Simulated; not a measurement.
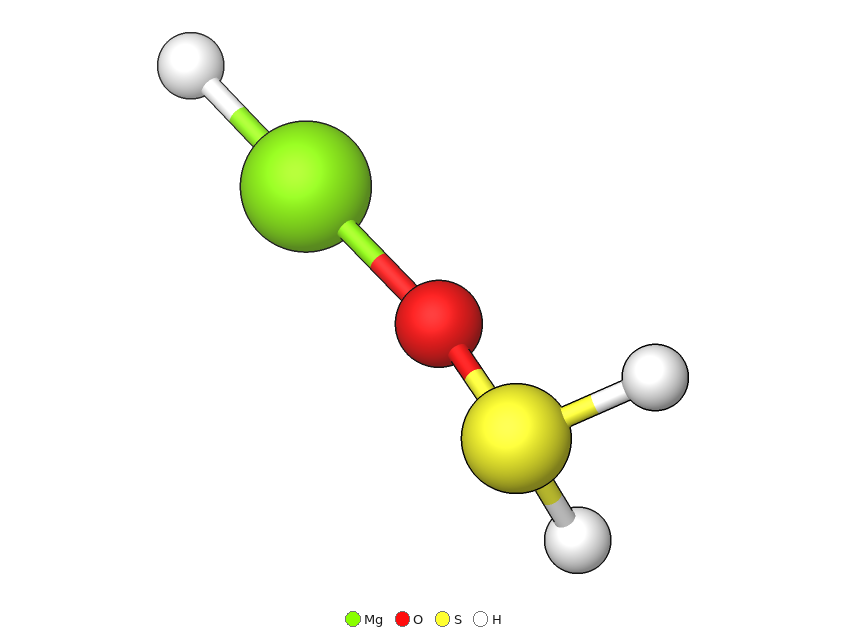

Ball-and-stick drawing of a structure.

State: charge +1, singlet. The computed structure is the end point of a PBE0-D4/def2-TZVP optimisation. No frequency run is at hand to confirm it as a minimum.

Q: Give the formula.

A: H3MgOS(+), 6 atoms: 3 hydrogen, 1 magnesium, 1 oxygen and 1 sulfur.

Q: Write the SMILES.

A: [MgH][O][SH2+]

Q: Count the bonded pairs by element.

A: 2 S–H, 1 Mg–O, 1 O–S, 1 Mg–H.

Cost: the PBE0-D4/def2-TZVP relaxation behind this (6 atoms in its input) took 18 s of wall time on 2 threads of Arm Neoverse V1. The host was shared with other jobs. The program was a development build.
